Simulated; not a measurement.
A series of calculations on C3H10FNSi

**1. Relaxation**

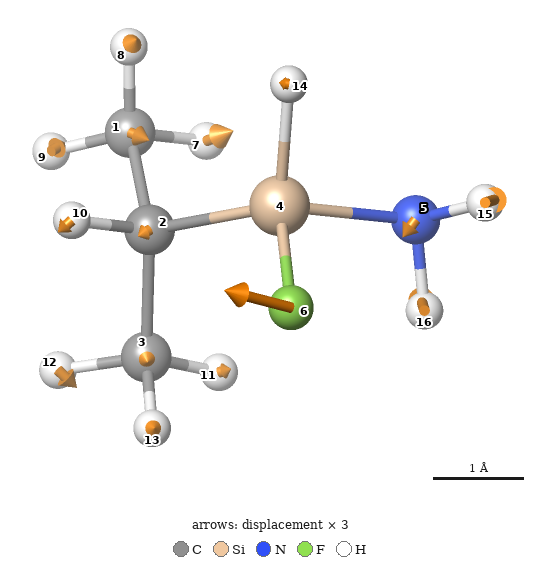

This is a relaxation of C3H10FNSi. The starting structure is drawn; orange arrows show the displacements, 3 times their true length. The two geometries are superimposed by the best rigid fit.

A ball-and-stick model, seen at a tilt.

The run was meant to prepare an end point of a later path (torsion) calculation, from a guessed geometry; whether the relaxed structure still is that end point isn't judged here.

Level of theory: RKS PBE0-D4/cc-pVDZ. Settings: no spin polarisation; force threshold 0.015 eV/Å; at most 40 steps.

> Describe the change and its energy.

F6 moves most after the best rigid fit: 0.31 Å. Largest moves by element: F 0.31 Å, H 0.27 Å, C 0.09 Å, N 0.08 Å, Si 0.02 Å. Among the contacts that change: Si4–F6 1.594 → 1.662 Å, C1–H8 1.036 → 1.102 Å, C3–H11 1.059 → 1.103 Å, C2–Si4 1.837 → 1.880 Å. Among the angles between lasting bonds that change: Si4–N5–H16 105.7° → 117.7°, Si4–N5–H15 107.2° → 117.5°, N5–Si4–F6 103.0° → 112.8°. Over 8 accepted moves (11 points after the start) the energy falls by 0.557 eV. The largest force component goes from 3.1 to 0.0041 eV/Å. The line search rejected the trial steps at points 3, 5, 6 of the run, counted from 0.

**2. Relaxation**

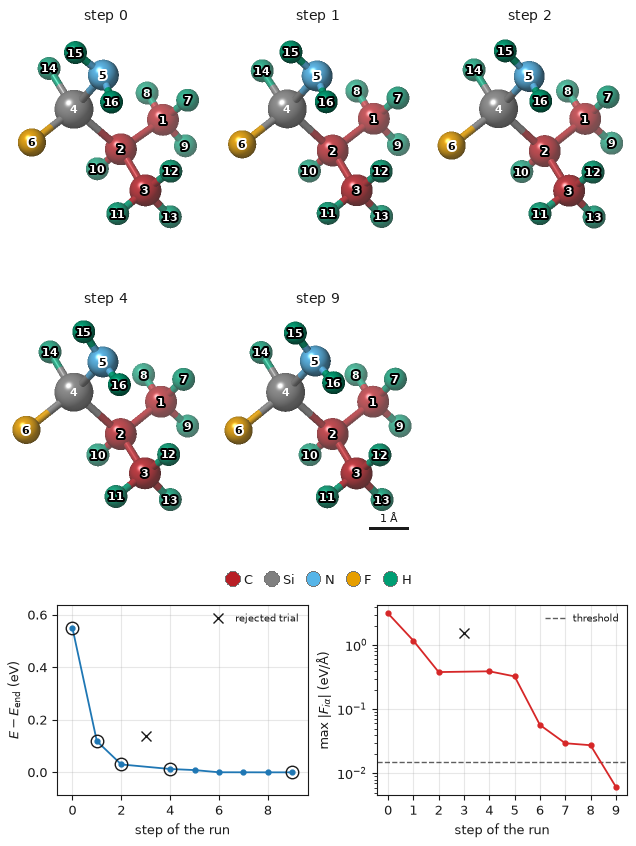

Frames of a relaxation of C$_{3}$H$_{10}$FNSi, marked on the history of the run. The picture is a ball-and-stick view, seen from a free direction.

The run was meant to prepare an end point of a later path (torsion) calculation, from a guessed geometry; whether the relaxed structure still is that end point isn't judged here.

Computed with an electronic-structure code, RKS PBE0-D4/cc-pVDZ.

The input:
```yaml
crystal:
  periodic: [false, false, false]
  atoms:
    - { symbol: C, position_ang: [0.6353, -1.5099, -0.8089] }
    - { symbol: C, position_ang: [0.7564, -0.1605, -0.0363] }
    - { symbol: C, position_ang: [0.7914, 1.0247, -1.0278] }
    - { symbol: Si, position_ang: [-0.4415, 0.0783, 1.3363] }
    - { symbol: "N", position_ang: [-2.0906, 0.2171, 0.7122] }
    - { symbol: F, position_ang: [-0.2257, 1.4668, 2.088] }
    - { symbol: H, position_ang: [-0.3358, -1.4824, -1.3642] }
    - { symbol: H, position_ang: [0.6461, -2.3186, -0.162] }
    - { symbol: H, position_ang: [1.3996, -1.5715, -1.5073] }
    - { symbol: H, position_ang: [1.7357, -0.2097, 0.4925] }
    - { symbol: H, position_ang: [0.97356, 1.94828, -0.54281] }
    - { symbol: H, position_ang: [-0.1634, 1.04276, -1.60241] }
    - { symbol: H, position_ang: [1.60354, 0.90626, -1.7812] }
    - { symbol: H, position_ang: [-0.5345, -1.0358, 2.3259] }
    - { symbol: H, position_ang: [-2.7185, 0.3196, 1.5288] }
    - { symbol: H, position_ang: [-2.1374, 1.1423, 0.2476] }
basis:
  gaussian: { orbitals: cc-pVDZ }
hamiltonian:
  xc: pbe0
  dispersion: d4
relax:
  f_tol: 0.015
  max_steps: 40
```

Run as
```bash
dft run input.yaml --threads 2 --pin off --max-ram 3072MiB --backend cpu --events-out ev --progress --plain --runs-dir out
```

**What happens along the run?**

The atom that moves furthest after the best rigid fit is F6 (0.31 Å). By element the largest moves are F 0.31 Å, H 0.27 Å, C 0.09 Å, N 0.08 Å, Si 0.01 Å. Near-neighbour distances that change, for instance: Si4–F6 1.594 → 1.662 Å, C1–H8 1.036 → 1.102 Å, C2–Si4 1.837 → 1.880 Å, C3–H11 1.059 → 1.101 Å. Among the angles between lasting bonds that change: Si4–N5–H16 105.7° → 117.7°, Si4–N5–H15 107.2° → 117.5°, N5–Si4–F6 103.0° → 112.8°. After 8 accepted moves (9 points after the start) the energy has fallen by 0.550 eV. Largest force component: 3.1 eV/Å at the start, 0.0062 eV/Å at the end. The line search rejected the trial step at point 3 of the run, counted from 0. Cost: 46 s on 2 threads of Intel(R) Xeon(R) Platinum 8488C (Sapphire Rapids), with other jobs on the host, peak memory 0.41 GiB. From step 0 to 1: F6 moves most (0.13 Å), energy −0.432 eV. From step 1 to 2: F6 moves most (0.10 Å), energy −0.089 eV. From step 2 to 4: N5 moves most (0.09 Å), energy −0.017 eV. From step 4 to 9: H16 moves most (0.08 Å), energy −0.013 eV.

**3. Path**

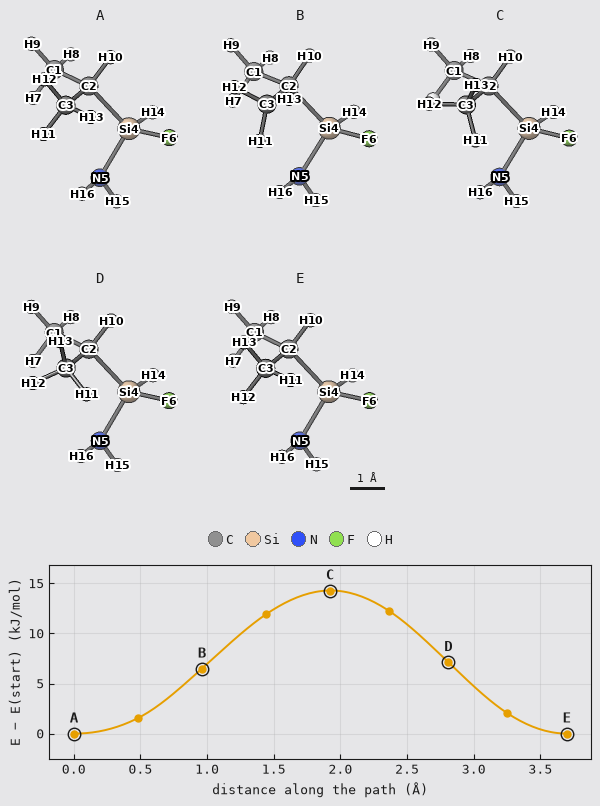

A search for the minimum-energy path of C3H10FNSi by the nudged elastic band. Images are numbered from 0 (start) to 8 (end). Frames A to E are images 0, 2, 4, 6, 8. A ball-and-stick model, seen from a free direction.

These are results of RKS PBE0-D4/cc-pVDZ, not measurements. Settings: 7 movable images; climbing image; force threshold 0.05 eV/Å; iteration limit 41; starting path through a guess of the saddle point.

**Read off the barrier and say what moves.**

The motion is a rotation about the C2–C3 bond by about 120°. No bond forms or breaks between the ends. Bond angles that change up to the highest image, for instance: C2–C3–H11 111.3° → 113.9°. The two ends have the same energy, and the highest point, image 4, lies 14.3 kJ/mol above the start. The band converged in 7 iterations. The largest component of the band force went from 6.3 to 0.032 eV/Å. The climbing image converged on the top of the path. Its vibrational analysis gives one imaginary mode (237i cm⁻¹), as a transition state must have.

The run took 3.8 min on 2 threads of Intel(R) Xeon(R) Platinum 8488C (Sapphire Rapids) (shared host), peak memory 0.42 GiB.
